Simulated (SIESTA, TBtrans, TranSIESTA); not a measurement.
# Green-function transport: 11 atomic layers of InP(001), P-terminated, between Ag(100) leads (relaxed at zero bias, lead layers held), part 2 of 3

A study of how the conductance of 11 atomic layers of InP(001), P-terminated, between Ag(100) leads (relaxed at zero bias, lead layers held) changes with the level of theory. The current runs along the third cell vector; the first and last atoms are layers of the leads.

SIESTA 5.4.2, TranSIESTA 5.4.2 and TBtrans 5.4.2; PBE, numerical atomic orbitals (DZP), PseudoDojo norm-conserving files converted to PSML; other levels are named step by step (the session's first sound run).

So far. Step 2 (Relaxing the channel): The path lists 4 of the run's 5 geometries; the energy of the last one is missing from the table. From the first geometry to the last the energy changes by -0.149 eV. Step 3 (The electrode): SIESTA lists orbital radii in bohr. The longest on the lead's atoms, 6.90 bohr, is 3.65 Å, so two such orbitals overlap up to 7.30 Å; the nearest atoms of layers two apart are 10.58 Å apart. The projectors of the pseudopotentials let the Hamiltonian reach a little farther than the overlap.

## Step 4: Self-consistent junction, 0 V

This step: PBE, numerical atomic orbitals (DZP), PseudoDojo norm-conserving files converted to PSML; open system by non-equilibrium Green functions (TranSIESTA 5.4.2).

System of this step: 11 atomic layers of InP(001), P-terminated, between Ag(100) leads as built, then relaxed. The cell holds 37 atoms: 26 Ag, 6 P and 5 In. Cell: a = 4.150 Å, b = 4.150 Å, c = 43.138 Å, α = 90.0°, β = 90.0°, γ = 90.0°. Regions: left electrode layer, 8 atoms (8 Ag); scattering region, 21 atoms (10 Ag, 6 P and 5 In); right electrode layer, 8 atoms (8 Ag). The structure's axis is c.

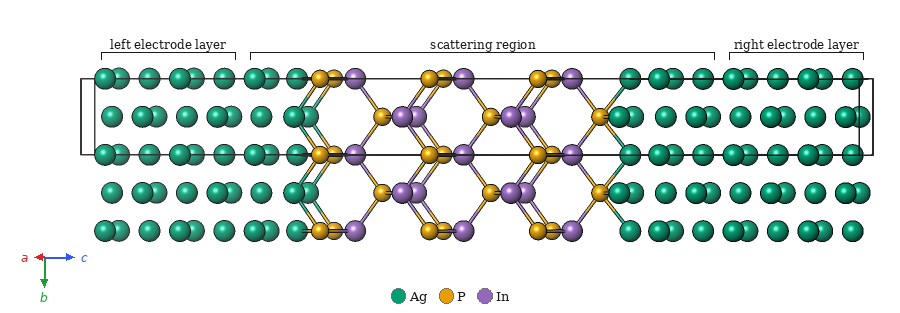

The cell of this step (silver teal, phosphorus orange, indium purple). 1×2×1 cells are drawn. Some periodic images of atoms are drawn too.

Now the junction itself. A periodic cycle gives a start, then the density is found from Green functions with open boundaries, summed on a complex contour that starts below the deepest valence shell.

Input file DEV.fdf:

```
SystemLabel DEV
NumberOfAtoms 37
NumberOfSpecies 3
%block ChemicalSpeciesLabel
  1 47 Ag
  2 15 P
  3 49 In
%endblock ChemicalSpeciesLabel
LatticeConstant 1.0 Ang
%block LatticeVectors
  4.150000 0.000000 0.000000
  0.000000 4.150000 0.000000
  0.000000 0.000000 43.138070
%endblock LatticeVectors
AtomicCoordinatesFormat Ang
%block AtomicCoordinatesAndAtomicSpecies
  0.000000 0.000000 1.037500 1
  2.075000 2.075000 1.037500 1
  2.075000 0.000000 3.112500 1
  0.000000 2.075000 3.112500 1
  0.000000 0.000000 5.187500 1
  2.075000 2.075000 5.187500 1
  2.075000 0.000000 7.262500 1
  0.000000 2.075000 7.262500 1
  -0.000000 0.000000 9.327257 1
  2.075000 2.075000 9.313414 1
  2.075000 -0.000000 11.294408 1
  -0.000000 2.075000 11.517834 1
  -0.000000 0.000000 12.956713 2
  2.075000 0.000000 14.521167 3
  2.075000 2.075000 16.022873 2
  0.000000 2.075000 17.519303 3
  0.000000 0.000000 19.021963 2
  2.075000 0.000000 20.531665 3
  2.075000 2.075000 22.041446 2
  -0.000000 2.075000 23.543843 3
  0.000000 0.000000 25.040225 2
  2.075000 0.000000 26.542231 3
  2.075000 2.075000 28.107687 2
  2.075000 0.000000 29.769888 1
  0.000000 2.075000 29.547110 1
  -0.000000 0.000000 31.752005 1
  2.075000 2.075000 31.738611 1
  2.075000 -0.000000 33.806723 1
  0.000000 2.075000 33.809992 1
  0.000000 0.000000 35.875570 1
  2.075000 2.075000 35.875570 1
  2.075000 0.000000 37.950570 1
  0.000000 2.075000 37.950570 1
  0.000000 0.000000 40.025570 1
  2.075000 2.075000 40.025570 1
  2.075000 0.000000 42.100570 1
  0.000000 2.075000 42.100570 1
%endblock AtomicCoordinatesAndAtomicSpecies
XC.Functional GGA
XC.Authors PBE
PAO.BasisSize DZP
PAO.EnergyShift 0.01 Ry
PAO.SplitNorm 0.15
Mesh.Cutoff 300 Ry
ElectronicTemperature 300 K
Spin non-polarized
MaxSCFIterations 200
SCF.MustConverge true
SCF.DM.Tolerance 0.002
SCF.H.Tolerance 0.03 eV
TS.SCF.DM.Tolerance 0.0001
TS.SCF.H.Tolerance 2.205e-04 Ry
SCF.Mixer.Method Pulay
SCF.Mixer.Weight 0.05
SCF.Mixer.History 10
WriteMullikenPop 1
%block kgrid.MonkhorstPack
  6 0 0 0.0
  0 6 0 0.0
  0 0 2 0.0
%endblock kgrid.MonkhorstPack
%block TS.Elecs
  Left
  Right
%endblock TS.Elecs
%block TS.Elec.Left
  HS ELEC.TSHS
  DM-init bulk
  chemical-potential Left
  semi-inf-direction -A3
  electrode-position 1
  bulk true
  Eta 0.0001 eV
  Out-of-core true
  tbt.Out-of-core false
%endblock TS.Elec.Left
%block TS.Elec.Right
  HS ELEC.TSHS
  DM-init bulk
  chemical-potential Right
  semi-inf-direction +A3
  electrode-position end -1
  bulk true
  Eta 0.0001 eV
  Out-of-core true
  tbt.Out-of-core false
%endblock TS.Elec.Right
%block TS.ChemPots
  Left
  Right
%endblock TS.ChemPots
%block TS.ChemPot.Left
  mu V/2
  contour.eq
    begin
      C-Left
      T-Left
    end
%endblock TS.ChemPot.Left
%block TS.Contour.C-Left
  part circle
  from -110.0 eV + V/2 to -10 kT + V/2
  points 40
  method g-legendre
%endblock TS.Contour.C-Left
%block TS.Contour.T-Left
  part tail
  from prev to inf
  points 10
  method g-fermi
%endblock TS.Contour.T-Left
%block TS.ChemPot.Right
  mu -V/2
  contour.eq
    begin
      C-Right
      T-Right
    end
%endblock TS.ChemPot.Right
%block TS.Contour.C-Right
  part circle
  from -110.0 eV - V/2 to -10 kT - V/2
  points 40
  method g-legendre
%endblock TS.Contour.C-Right
%block TS.Contour.T-Right
  part tail
  from prev to inf
  points 10
  method g-fermi
%endblock TS.Contour.T-Right
TS.Elecs.Neglect.Principal true
TS.Contours.Eq.Pole 2.5 eV
%block TS.Contours.nEq
  neq
%endblock TS.Contours.nEq
%block TS.Contour.nEq.neq
  part line
  from -|V|/2 - 5 kT to |V|/2 + 5 kT
  delta 0.02 eV
  method mid-rule
%endblock TS.Contour.nEq.neq
Diag.ParallelOverK true
SaveElectrostaticPotential true
DM.UseSaveDM true
SolutionMethod transiesta
TS.Voltage 0 eV
TS.SCF.dQ.Converge false
TS.Contours.nEq.Eta 0.005 eV
```

The run is started by

```
$ OMP_NUM_THREADS=1 mpirun -n 4 siesta DEV.fdf > dzp.scf0.out
```

The log of the run:

```text
[set-up: chosen lines alone; mixer, timer, moment and ruler lines and repeats of a warning are left out throughout]
                           *  WELCOME TO SIESTA  *
reinit: Reading from file DEV.fdf
reinit: System Label: DEV
Semicore shell(s) with  8 electrons included in the valence for Ag
Semicore shell(s) with 10 electrons included in the valence for In
# WARNING: This information might be incomplete!
siesta: System type = bulk
initatomlists: Number of atoms, orbitals, and projectors:     37   662   666
redata: Spin configuration                          = none
redata: Mesh Cutoff                                 =   300.0000 Ry
redata: Max. number of SCF Iter                     =      200
Total number of electrons:   589.000000
siesta: k-grid: Number of k-points = 46
Electrode: Left has very few k-points in the semi-infinite direction, at least 20 is recommended.
ts: Voltage                                         =    0.0000 Volts
ts: Electronic temperature                          =  300.000000 K
ts: Solution method                                 =    BTD
ts:           >> Electrodes <<
ts: >> Left
ts:   Semi-infinite direction for electrode         = negative wrt. E3
ts:   Chemical shift                                =    0.000000 eV
ts:   Electronic temperature                        =  300.000000 K
ts:   Bulk H, S in electrode region                 =    T
ts: >> Right
ts:   Semi-infinite direction for electrode         = positive wrt. E3
ts:   Chemical shift                                =    0.000000 eV
ts:   Electronic temperature                        =  300.000000 K
ts:   Bulk H, S in electrode region                 =    T
ts:            >> Residual contour <<
ts:    Number of poles                              =   16
ts:          >> Equilibrium contour <<
 Left principal cell is perfect!
 Right principal cell is perfect!
Attempting to read DM, EDM from TSDE file... Failed...
Attempting to read DM from file... Failed...
transiesta: Initialization run using siesta
InitMesh: MESH = 48 x 48 x 450 = 1036800
InitMesh: Mesh cutoff (required, used) =   300.000   300.750 Ry
[...]
iscf     Eharris(eV)        E_KS(eV)     FreeEng(eV)     dDmax    Ef(eV) dHmax(eV)
   scf:    1  -114728.091785  -118129.528012  -118129.571020  1.299385 -1.232089495.639229
   scf:    2    27284.531960   -75744.468684   -75744.530334  9.519689  9.474702**********
   scf:    3  -125540.136425  -119412.405434  -119412.442086  9.684689 -0.707706226.968042
   scf:    4  -119769.907763  -119737.742617  -119737.769930  0.129723 -0.782453 33.780343
   scf:    5  -119739.559982  -119744.867099  -119744.889554  0.110680 -0.980659 48.331271
   scf:    6  -119783.234415  -119770.396320  -119770.419369  0.162387 -1.264774 40.962158
   scf:    7  -119829.530086  -119808.145269  -119808.169284  0.414731 -2.318725 20.983226
   scf:    8  -119813.839469  -119811.965430  -119811.987443  0.055414 -2.483570  4.553628
   scf:    9  -119811.402546  -119812.350017  -119812.369608  0.076023 -2.723492  8.454590
   scf:   10  -119812.206978  -119812.279452  -119812.298730  0.001225 -2.726440  8.931777
   scf:   11  -119813.355770  -119813.025492  -119813.047966  0.017480 -2.719581  3.073567
   scf:   12  -119812.929748  -119813.007918  -119813.030188  0.022431 -2.689864  3.842350
   scf:   13  -119812.690850  -119813.051650  -119813.073294  0.019584 -2.702274  3.848367
   scf:   14  -119813.115915  -119813.138814  -119813.161428  0.007504 -2.715974  0.455075
   scf:   15  -119813.147116  -119813.149531  -119813.172051  0.010156 -2.732639  0.925386
   scf:   16  -119813.152151  -119813.150890  -119813.173410  0.001724 -2.732790  0.897565
   scf:   17  -119813.146355  -119813.149118  -119813.171539  0.004142 -2.735880  1.150416
   scf:   18  -119813.154481  -119813.158041  -119813.180603  0.006127 -2.747323  0.254306
   scf:   19  -119813.158794  -119813.158589  -119813.181127  0.000516 -2.747064  0.040580
   scf:   20  -119813.158725  -119813.158673  -119813.181205  0.000823 -2.748595  0.036563
   scf:   21  -119813.158815  -119813.158750  -119813.181286  0.001386 -2.751075  0.016810
SCF Convergence by DM+H criterion
max |DM_out - DM_in|         :     0.0013863517
max |H_out - H_in|      (eV) :     0.0168103741
SCF cycle converged after 21 iterations
[...]
*  WELCOME TO TRANSIESTA  *
[...]
transiesta: Initializing bulk DM in electrodes.
[...]
transiesta: Charge distribution, target =    589.00000
Total charge                  [Q]  :    589.01085
Device                        [D]  :    284.28553
Left                          [E1] :   151.30580
Left                 / device [C1] :     0.71326
Right                         [E2] :   151.30580
Right                / device [C2] :     0.70626
Other                         [O]  :      0.69420
Excess charge                [dQ]  :  1.08499E-02
ts-q:         D        E1        C1        E2        C2         dQ
ts-q:   284.478   151.306     1.076   151.306     0.948  0.807E+00
[...]
iscf     Eharris(eV)        E_KS(eV)     FreeEng(eV)     dDmax    Ef(eV) dHmax(eV)
ts-scf:    1  -142028.301255  -142023.126673  -142023.126673  0.139380 -2.751075 12.182390
[... further lines left out ...]
ts-q:   284.231   151.306     0.757   151.306     0.732  0.267E-01
ts-scf:   15  -142017.061113  -142016.529677  -142016.529677  0.007584 -2.751075  0.305419
ts-q:   284.233   151.306     0.757   151.306     0.735  0.303E-01
ts-scf:   16  -142016.640687  -142016.585250  -142016.585250  0.001252 -2.751075  0.292577
ts-q:   284.217   151.306     0.713   151.306     0.699 -0.657E-01
ts-scf:   17  -142013.922935  -142015.260736  -142015.260736  0.009038 -2.751075  1.117156
ts-q:   284.227   151.306     0.745   151.306     0.722  0.397E-03
ts-scf:   18  -142017.217958  -142016.252273  -142016.252273  0.006523 -2.751075  0.130838
ts-q:   284.228   151.306     0.749   151.306     0.724  0.694E-02
ts-scf:   19  -142016.468651  -142016.360702  -142016.360702  0.000792 -2.751075  0.028956
ts-q:   284.230   151.306     0.749   151.306     0.725  0.985E-02
ts-scf:   20  -142016.370194  -142016.365511  -142016.365511  0.000602 -2.751075  0.009009
ts-q:   284.229   151.306     0.748   151.306     0.725  0.787E-02
ts-scf:   21  -142016.284678  -142016.325074  -142016.325074  0.000234 -2.751075  0.033884
ts-q:   284.230   151.306     0.749   151.306     0.725  0.954E-02
ts-scf:   22  -142016.356154  -142016.340652  -142016.340652  0.000204 -2.751075  0.005645
ts-q:   284.230   151.306     0.749   151.306     0.725  0.101E-01
ts-scf:   23  -142016.331938  -142016.336306  -142016.336306  0.000138 -2.751075  0.008711
ts-q:   284.230   151.306     0.748   151.306     0.725  0.877E-02
ts-scf:   24  -142016.277909  -142016.307088  -142016.307088  0.000144 -2.751075  0.011910
ts-q:   284.230   151.306     0.749   151.306     0.725  0.960E-02
ts-scf:   25  -142016.321625  -142016.314372  -142016.314372  0.000113 -2.751075  0.001464
ts-q:   284.230   151.306     0.749   151.306     0.725  0.958E-02
ts-scf:   26  -142016.311729  -142016.313051  -142016.313051  0.000015 -2.751075  0.001234
SCF Convergence by DM+H criterion
max |DM_out - DM_in|         :     0.0000153579
max |H_out - H_in|      (eV) :     0.0012342057
     Q(TS) - Q(dev)          :     0.0095843735
SCF cycle converged after 26 iterations
[...]
siesta: E_KS(eV) =          -119812.9817
[...]
Max    1.318066    constrained
[...]
Max    1.318066    constrained
[...]
transiesta: Charge distribution, target =    589.00000
Total charge                  [Q]  :    589.00958
Device                        [D]  :    284.22992
Left                          [E1] :   151.30580
Left                 / device [C1] :     0.74876
Right                         [E2] :   151.30580
Right                / device [C2] :     0.72510
Other                         [O]  :      0.69420
Excess charge                [dQ]  :  9.58437E-03
[...]
siesta: Final energy (eV):
siesta:  Band Struct. =  -17220.815223
siesta:       Kinetic =   43560.840317
siesta:       Hartree =  327364.550372
siesta:         Edftu =       0.000000
siesta:       Eso     =       0.000000
siesta:    Ext. field =       0.000000
siesta:         Exch. =  -18341.830906
siesta:         Corr. =   -1095.846620
siesta:     Bulk bias =       0.000000
siesta:   Exch.-corr. =  -19437.677525
siesta:  Ion-electron = -699866.129106
siesta:       Ion-ion =  228565.434269
siesta:       Ekinion =       0.000000
siesta: D3 dispersion =       0.000000
siesta:         Total = -119812.981673
ts:         E-dN  =       0.000000
ts:     Band Stru =   -7382.649982
ts:       Kinetic =   20510.486832
ts:      Ion-elec = -699019.106999
ts:         Total = -142016.313051
siesta:         Fermi =      -2.751075
[...]
WARNING: BASIS_ENTHALPY and BASIS_HARRIS_ENTHALPY files are deprecated. They will be removed in future releases.
[...]
Job completed
Job completed
```

Wall time 11 min (4 MPI ranks of Arm Neoverse V2, shared host); peak memory 1.6 GiB.

This step gave:

```
orbitals                         : 662
excess charge of the open region : 0.00958 e
```

The open region is not held to a fixed charge; it ends 0.0096 electron over neutrality, which is small.

## Step 5: T(E) at 0 V

This step: PBE, numerical atomic orbitals (DZP), PseudoDojo norm-conserving files converted to PSML; open system by non-equilibrium Green functions (TBtrans 5.4.2).

T(E) comes from the Green function of the saved Hamiltonian with both leads attached, energy by energy.

Input file TBT.fdf:

```
TS.Voltage 0 eV
%block TBT.k
  12 0 0 0.0
  0 12 0 0.0
  0 0 1 0.0
%endblock TBT.k
%block TBT.Contour.line
  from -0.62 eV to 0.62 eV
  delta 0.04 eV
  method mid-rule
%endblock TBT.Contour.line
TBT.T.Bulk true
TBT.DOS.Gf true
TBT.T.Eig 0
TBT.Elecs.Eta 0.0001 eV
%include DEV.fdf
```

The run is started by

```
$ OMP_NUM_THREADS=1 mpirun -n 4 tbtrans TBT.fdf > dzp.tbt0.out
```

The log of the run:

```text
[set-up: chosen lines alone; mixer, timer, moment and ruler lines and repeats of a warning are left out throughout]
                           *  WELCOME TO TBtrans  *
reinit: Reading from file TBT.fdf
reinit: System Label: DEV
tbt: Number of transport k-points = 74
tbt: Electronic temperature (reference)             =  300.0000 K
tbt: No applied bias
tbt:           >> Electrodes <<
tbt: >> Left
tbt:   Chemical shift                               =    0.000000 eV
tbt:   Electronic temperature                       =  300.000000 K
tbt:   Electrode self-energy imaginary Eta          =  0.1000E-03 eV
tbt: >> Right
tbt:   Chemical shift                               =    0.000000 eV
tbt:   Electronic temperature                       =  300.000000 K
tbt:   Electrode self-energy imaginary Eta          =  0.1000E-03 eV
ts:              >> TBtrans contour <<
 Left principal cell is perfect!
 Right principal cell is perfect!
Region (21): [A]-device
  [ 9 -- 29 ]
  [ 1 -- 8 ]
  [ 9 -- 14 ]
  [ 30 -- 37 ]
  [ 23 -- 29 ]
Region (4): [TRI] device region
tbt: [memory] sum of electrode and sparse: 13.775 MB
tbt: Estimated file size of DEV.TBT.nc: 5.829 MB
[...]
Currents (ensure entire Fermi function window):
Left -> Right, V [V] / I [A]:  0.00000     V /  0.00000     A
Left -> Right, V [V] / P [W]:  0.00000     V /  0.00000     W
```

Wall time 3.3 min (4 MPI ranks); peak memory 0.24 GiB.

This step gave:

| Item | Value |
| --- | --- |
| transmission at the Fermi level | 0.01279 |
| open channels of the lead | 1.840 |
| conductance | 0.01305 G₀ |
| conductance per area | 5.87e12 S/m² |

One spin. Table of transmission by energy, zero at the Fermi level:

```csv
energy (eV),transmission
-0.600,0.0273
-0.520,0.0239
-0.440,0.0588
-0.400,0.0315
-0.320,0.0453
-0.240,0.0218
-0.120,0.0138
-0.040,0.0134
0.000,0.0128
0.040,0.0126
0.120,0.0122
0.240,0.0130
0.320,0.0134
0.400,0.0144
0.520,0.0169
0.600,0.0197
```

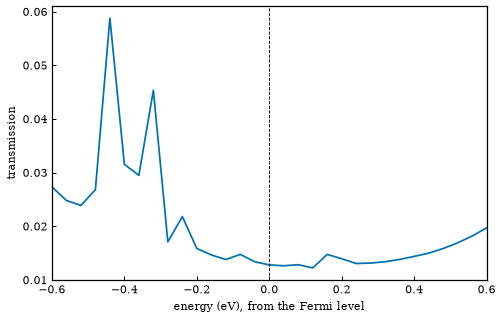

Transmission, plotted against energy.

At the mean Fermi level; k in fractions of b1, b2. Transmission by k, the first 40 of 74 rows:

```csv
k1,k2,weight,t
-0.4167,0,0.01389,0.03678
-0.3333,0,0.01389,0.03155
-0.25,0,0.01389,0.03619
-0.1667,0,0.01389,0.0238
-0.08333,0,0.01389,0.06296
0,0,0.006944,0.6316
0.5,0,0.006944,0.04052
-0.4167,0.08333,0.01389,0.00671
-0.3333,0.08333,0.01389,0.005031
-0.25,0.08333,0.01389,0.01213
-0.1667,0.08333,0.01389,0.01463
-0.08333,0.08333,0.01389,0.001517
0,0.08333,0.01389,0.06385
0.08333,0.08333,0.01389,0.001517
0.1667,0.08333,0.01389,0.01463
0.25,0.08333,0.01389,0.01213
0.3333,0.08333,0.01389,0.005031
0.4167,0.08333,0.01389,0.00671
0.5,0.08333,0.01389,0.007829
-0.4167,0.1667,0.01389,2.02e-4
-0.3333,0.1667,0.01389,4.21e-4
-0.25,0.1667,0.01389,6.48e-4
-0.1667,0.1667,0.01389,5.42e-4
-0.08333,0.1667,0.01389,0.01458
0,0.1667,0.01389,0.02393
0.08333,0.1667,0.01389,0.01458
0.1667,0.1667,0.01389,5.42e-4
0.25,0.1667,0.01389,6.48e-4
0.3333,0.1667,0.01389,4.21e-4
0.4167,0.1667,0.01389,2.02e-4
0.5,0.1667,0.01389,5.44e-5
-0.4167,0.25,0.01389,7.00e-5
-0.3333,0.25,0.01389,4.63e-5
-0.25,0.25,0.01389,7.61e-6
-0.1667,0.25,0.01389,6.41e-4
-0.08333,0.25,0.01389,0.01214
0,0.25,0.01389,0.03626
0.08333,0.25,0.01389,0.01214
0.1667,0.25,0.01389,6.41e-4
0.25,0.25,0.01389,7.61e-6
```

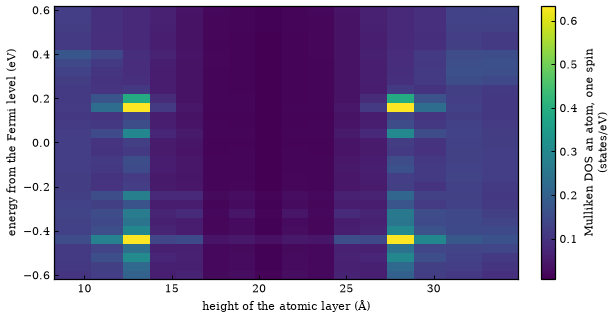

Mulliken DOS an atom, one spin over height of the atomic layer and energy from the Fermi level.

One spin. Open channels of the lead against energy, zero at the Fermi level:

```csv
energy (eV),open channels of the lead
-0.600,1.67
-0.520,1.70
-0.400,1.76
-0.320,1.81
-0.240,1.78
-0.120,1.84
-0.040,1.84
0.000,1.84
0.040,1.84
0.120,1.78
0.240,1.87
0.320,1.92
0.400,1.98
0.520,1.92
0.600,1.92
```

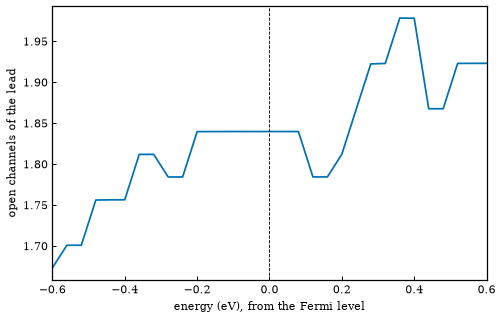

Open channels of the lead against energy.

One spin; device region. Density of states, device against energy, zero at the Fermi level; read off at these points:

```csv
energy (eV),"density of states, device (states/eV)"
-0.600,1.85
-0.520,2.29
-0.440,4.27
-0.400,2.42
-0.320,2.37
-0.240,2.16
-0.120,1.77
-0.040,1.59
0.000,1.62
0.040,2.25
0.120,1.59
0.160,3.25
0.240,1.57
0.320,1.77
0.400,1.90
0.520,1.54
0.600,1.59
```

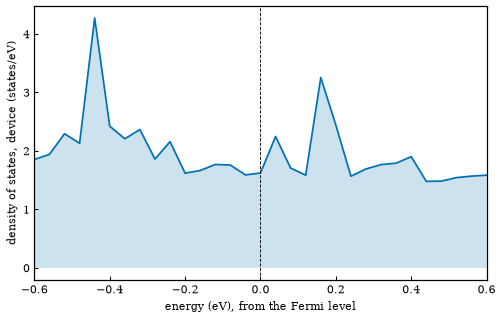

Density of states, device against energy.

The conductance is 0.0131 G0. By hand: With G0 = 2e²/h = 77.48 µS, G = 0.0131 × 77.48 µS = 1.01 µS, a resistance of 989 kΩ a cell. Per area that is a resistance of 0.170 Ω µm². The largest transmission lies at normal incidence, 0.63.

## Step 6: Self-consistent junction, 0 V, case periodic cell

This step: PBE, numerical atomic orbitals (DZP), PseudoDojo norm-conserving files converted to PSML; periodic run of the junction (SIESTA 5.4.2).

Changed here: periodic cell. A periodic run needs no contour and no self-energies in its cycle; at zero bias it agrees with the open one where the leads screen well.

Changes to DEV.fdf since step 4:

```diff
@@ -64,6 +64,4 @@
 SCF.MustConverge true
-SCF.DM.Tolerance 0.002
-SCF.H.Tolerance 0.03 eV
-TS.SCF.DM.Tolerance 0.0001
-TS.SCF.H.Tolerance 2.205e-04 Ry
+SCF.DM.Tolerance 0.0001
+SCF.H.Tolerance 0.001 eV
 SCF.Mixer.Method Pulay
@@ -161,5 +159,3 @@
 DM.UseSaveDM true
-SolutionMethod transiesta
-TS.Voltage 0 eV
-TS.SCF.dQ.Converge false
-TS.Contours.nEq.Eta 0.005 eV
+SolutionMethod diagon
+TS.HS.Save true
```

The run is started by

```
$ OMP_NUM_THREADS=1 mpirun -n 4 siesta DEV.fdf > periodic.scf0.out
```

The log of the run:

```text
[...]
initatomlists: Number of atoms, orbitals, and projectors:     37   662   666
siesta: k-grid: Number of k-points = 46
Attempting to read DM from file... Failed...
InitMesh: MESH = 48 x 48 x 450 = 1036800
[...]
iscf     Eharris(eV)        E_KS(eV)     FreeEng(eV)     dDmax    Ef(eV) dHmax(eV)
[...]
scf:   24  -119813.158798  -119813.158798  -119813.181358  0.000309 -2.781026  0.002526
   scf:   25  -119813.158796  -119813.158797  -119813.181360  0.000134 -2.781179  0.001662
   scf:   26  -119813.158795  -119813.158796  -119813.181361  0.000096 -2.781304  0.001211
   scf:   27  -119813.158796  -119813.158796  -119813.181361  0.000023 -2.781306  0.000697
[...]
SCF Convergence by DM+H criterion
max |DM_out - DM_in|         :     0.0000234434
max |H_out - H_in|      (eV) :     0.0006968488
SCF cycle converged after 27 iterations
siesta:         Total = -119813.158796
siesta:         Fermi =      -2.781306
Job completed
```

Wall time 6.2 min (4 MPI ranks); peak memory 1.6 GiB.

Counted from each run's Fermi level, the end layer's on-site energies lie 0.010 eV from those of the bulk electrode, a small step on average.

[end of part 2 of 3]

[Logs are printed without paths, hosts, clocks, repeated set-up lines and the standing remarks that a program may print on its own settings, such as how far it seeks lower states.]

[Hosts, paths, dates, database ids (printed as entryN), source tags and the programs' standing remarks are cut or masked in the printed files.]

[The hand estimate by Mott's formula is printed only where it lies within 25 % of the full integral.]
